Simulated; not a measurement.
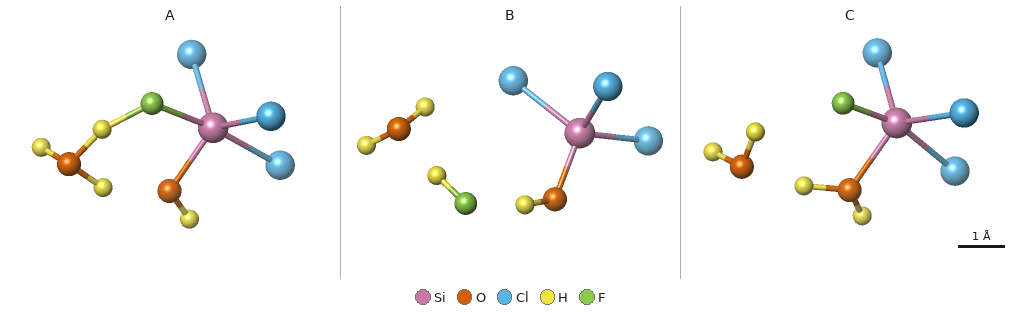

Three geometries of SiH₄O₂Cl₃F: a saddle point and the two minima that it joins, in shuffled order. Style: ball-and-stick. Shown at a tilt. Sticks join atoms that are closer than about 1.2 times the sum of their covalent radii (a little more with hydrogen).

Stationary points at PBE0-D4/def2-TZVP, single-point energies with CCSD(T)/CBS, BLYP-D4, B3LYP-D4, PBE-QIDH, PBE0-D4, B2PLYP (def2-TZVPP where no basis is named). The energies are electronic, without zero-point or thermal terms, and both ends are the minima reached downhill from the saddle, with any fragments still in contact. CCSD(T)/CBS stands for a frozen-core estimate: MP2 correlation extrapolated from def2-TZVPP and def2-QZVPP, CCSD(T) minus MP2 from the smaller set.

Q: Identify the saddle point and describe the reaction.

A: Frame A is the saddle point. Counted by bonded pieces, B holds HF + H₂O + SiHCl₃O and C holds H₂O + SiH₂Cl₃OF. From B over the saddle to C, bonds form: F–Si (3.63 → 1.83 → 1.66 Å), H–O (4.32 → 1.50 → 1.03 Å), H–O (1.53 → 1.11 → 0.97 Å). Bonds break: F–H (0.97 → 1.24 → 2.04 Å), H–O (0.96 → 1.03 → 1.51 Å). The saddle has one imaginary mode, 249i cm⁻¹. With CCSD(T)/CBS the barrier is 16.7 kcal/mol from B and 7.9 kcal/mol from C, and C lies 8.8 kcal/mol above B.

```tsv
level	barrier from B (kcal/mol)	barrier from C (kcal/mol)	C less B (kcal/mol)
CCSD(T)/CBS	16.7	7.9	8.8
BLYP-D4	18.4	5.9	12.5
B3LYP-D4	18.4	6.9	11.5
PBE-QIDH	15.7	6.8	8.9
PBE0-D4	15.4	6.1	9.3
B2PLYP	18.5	7.2	11.2
```

Against CCSD(T)/CBS, PBE-QIDH comes closest on the barrier from B (−1.0 kcal/mol) and B2PLYP misses most (+1.7 kcal/mol).

Time and hardware: 18 of the runs behind this (inputs of 11 atoms) took 4.7 s to 2.1 min of wall time each (median 14 s), on one NVIDIA H100 GPU, with 5 threads of AMD EPYC 7R13. Among them: BLYP-D4/def2-TZVPP (3 runs), 4.7 to 15 s each; PBE0-D4/def2-TZVPP (3 runs), 7 to 13 s each; B3LYP-D4/def2-TZVPP (3 runs), 9.5 to 14 s each; PBE0-D4/def2-TZVP vibrational analysis (3 runs), 1.7 to 2.1 min each. The times give a sense of scale, and aren't a controlled comparison. The hosts and some GPUs were shared with other jobs. The program was a development build.
